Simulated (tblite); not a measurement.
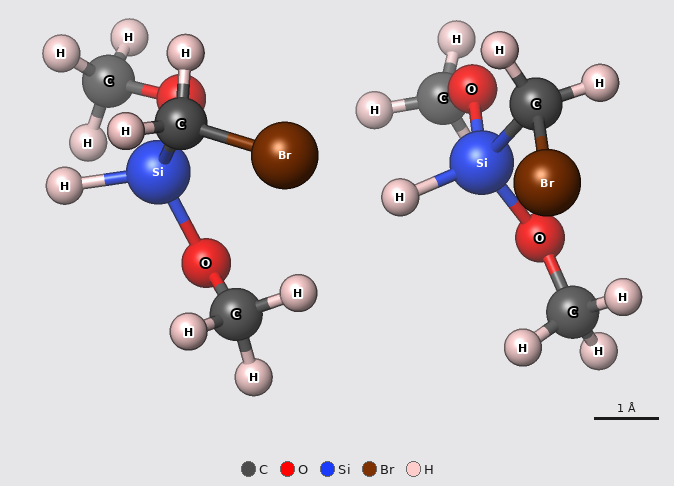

Two geometries of C$_{3}$H$_{9}$BrO$_{2}$Si, drawn at one scale. One is the start of a relaxation, the other its converged end. Style: ball-and-stick. Shown from a free direction.

These are results of tblite 0.8.0, GFN2-xTB geometry optimisation, gas phase, not measurements. 

### Which of the two is the end point?

The right one is the relaxed one. Over 192 geometry steps the energy falls by 24.8 kcal/mol. The largest move after the best rigid fit is that of the Br atom, 1.45 Å. By element the largest moves are Br 1.45 Å, H 1.41 Å, O 0.85 Å, C 0.44 Å, Si 0.41 Å. Near-neighbour distances that change, for instance: O–Si 1.720 → 1.610 Å, C–Si 1.821 → 1.901 Å, O–Si 1.667 → 1.618 Å, C–O 1.356 → 1.403 Å. Bond angles that change, for instance: Si–O–C 110.6° → 127.2°, C–O–Si 118.8° → 130.9°, O–Si–H 104.4° → 114.0°. Among other motions, groups turn about C–Si by about 85°, O–Si by about 60°, O–Si by about 35°.

The GFN2-xTB geometry optimisation behind this (16 atoms in its input) took 1.3 s of wall time on one thread of Arm Neoverse V2, with a peak memory of 0.18 GiB. The host was shared with other jobs.
